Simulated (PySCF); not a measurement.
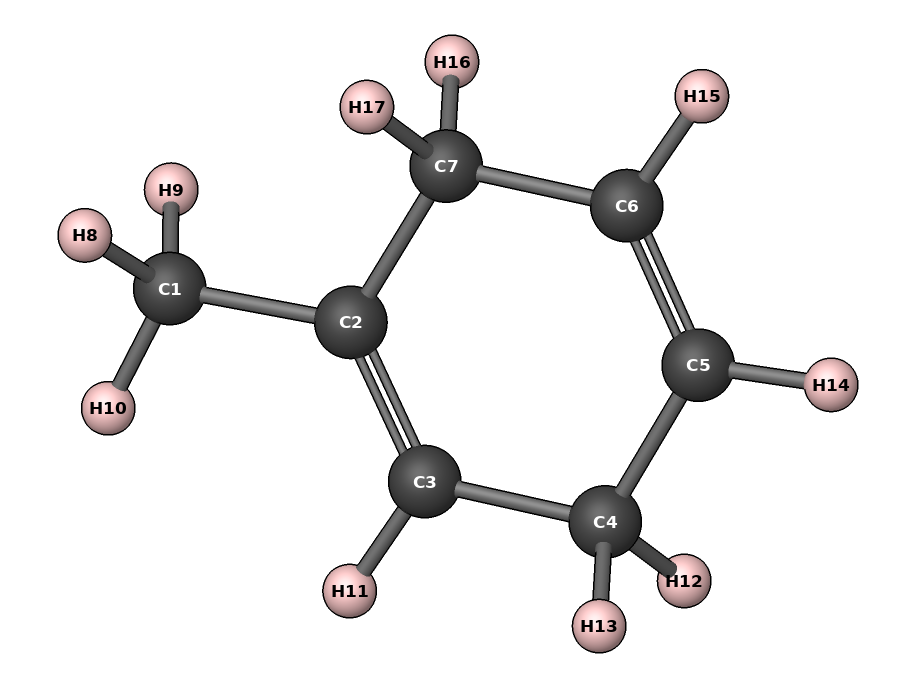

The questions are on Mulliken charges. The geometry was computed by an optimisation with PBE0-D3(BJ)/def2-SVP. No frequency run is at hand to confirm it as a minimum. Level of theory: PBE0/pcSseg-1, gas phase (PySCF 2.14.0).

List the Mulliken charges.

```json
{"atom": "C1", "value (e)": "−0.17"}
{"atom": "C2", "value (e)": "−0.40"}
{"atom": "C3", "value (e)": "−0.11"}
{"atom": "C4", "value (e)": "−0.10"}
{"atom": "C5", "value (e)": "−0.17"}
{"atom": "C6", "value (e)": "−0.17"}
{"atom": "C7", "value (e)": "−0.07"}
{"atom": "H8", "value (e)": "0.12"}
{"atom": "H9", "value (e)": "0.12"}
{"atom": "H10", "value (e)": "0.11"}
{"atom": "H11", "value (e)": "0.08"}
{"atom": "H12", "value (e)": "0.14"}
{"atom": "H13", "value (e)": "0.14"}
{"atom": "H14", "value (e)": "0.09"}
{"atom": "H15", "value (e)": "0.09"}
{"atom": "H16", "value (e)": "0.14"}
{"atom": "H17", "value (e)": "0.14"}
```

Mulliken values depend strongly on the basis set and can even reverse the polarity of a bond.

Time and hardware: the PBE0/pcSseg-1 NMR shielding run behind this (17 atoms in its input) needed 19 s on one thread (processor not recorded).
